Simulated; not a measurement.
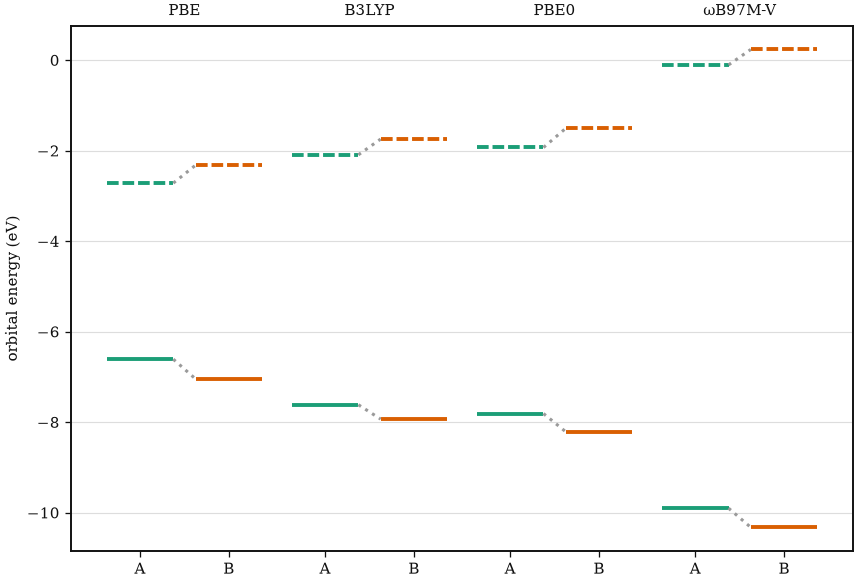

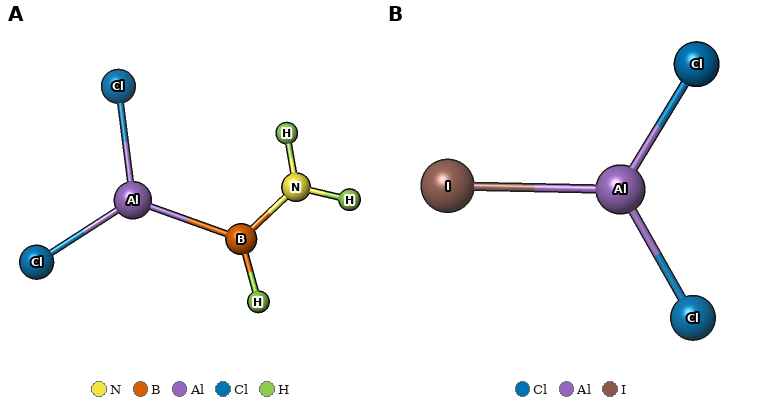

One change: A, AlBNH₃Cl₂ (SMILES N[BH][Al]([Cl])[Cl]), becomes B, AlICl₂ (SMILES [Cl][Al]([Cl])[I]). BNH₃ (bound through B) on Al is replaced by I. HOMO (solid) and LUMO (dashed) computed in def2-TZVPP at PBE0-D4/def2-TZVP geometries, both minima by their frequencies, gas phase. Empty levels above zero depend strongly on the basis.

Q: What does the change do to HOMO and LUMO?

A: PBE: the HOMO falls by 0.44 eV, the LUMO rises by 0.39 eV, and the separation goes from 3.89 to 4.72 eV. B3LYP: the HOMO falls by 0.32 eV, the LUMO rises by 0.35 eV, and the separation goes from 5.52 to 6.19 eV. PBE0: the HOMO falls by 0.40 eV, the LUMO rises by 0.42 eV, and the separation goes from 5.88 to 6.70 eV. ωB97M-V: the HOMO falls by 0.42 eV, the LUMO rises by 0.34 eV, and the separation goes from 9.80 to 10.56 eV.

Q: Do the functionals agree on the effect?

A: They agree on the direction for both levels; the HOMO shift lies between −0.44 and −0.32 eV and the LUMO shift between 0.34 and 0.42 eV, while the separations themselves differ by up to 5.9 eV between functionals.

Note: core potentials past krypton; spin-orbit coupling is left out, and with I it can shift these values; one conformer of each flexible molecule.
